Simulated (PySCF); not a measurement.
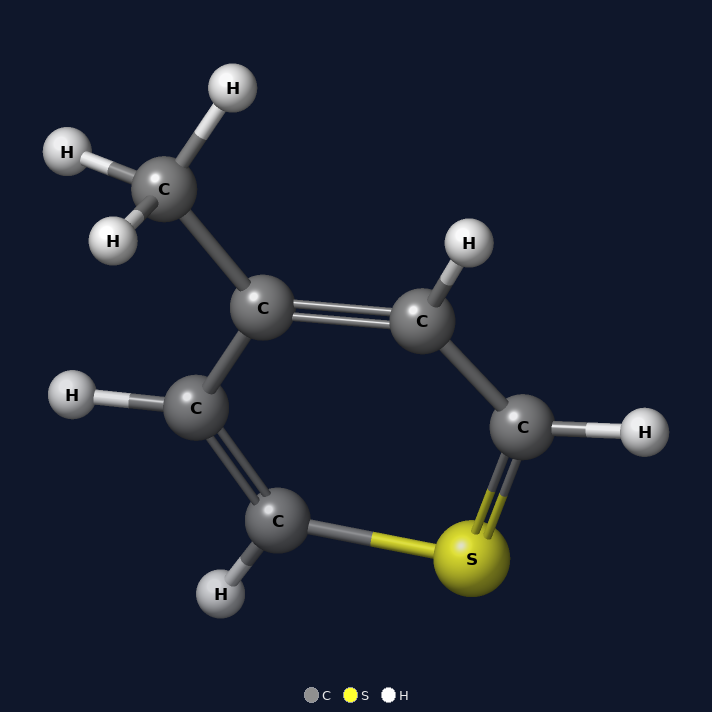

Charge +1, singlet. The geometry was computed by an optimisation with GFN2-xTB. No frequency run is at hand to confirm it as a minimum. Level of theory: PBE0/def2-SVPD, gas phase (PySCF 2.14.0). Excitations: vertical, linear response.

**What is the lowest vertical singlet excitation?**

5.05 eV.

**Give the HOMO–LUMO gap at this level.**

5.68 eV.

**What is the mean static polarisability?**

80.5 bohr³.

**Estimate the brightest of the 6 lowest singlets.**

5.16 eV.

Time and hardware: the TDDFT PBE0/def2-SVPD run behind this (14 atoms in its input) took 25 s on one thread of Arm Neoverse V1, with a peak memory of 0.84 GiB. The host was shared with other jobs.
